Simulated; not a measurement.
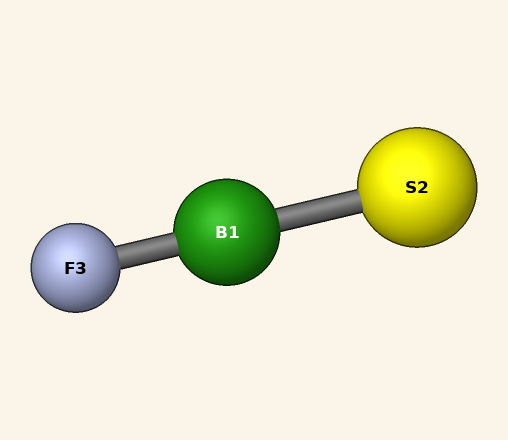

The questions are on Mulliken charges. The geometry was computed by an optimisation with PBE0-D4/def2-TZVP. Method: RKS PBE0-D4/def2-TZVP.

List the Mulliken charges.

| atom | value (e) |
| --- | --- |
| B1 | 0.32 |
| S2 | −0.14 |
| F3 | −0.18 |

Mulliken values depend strongly on the basis set and can even reverse the polarity of a bond.

The PBE0-D4/def2-TZVP relaxation behind this (3 atoms in its input) took 7.5 s (wall time) on 4 threads of Intel Xeon at 2.5 GHz. The host was shared, and the program was a development build.
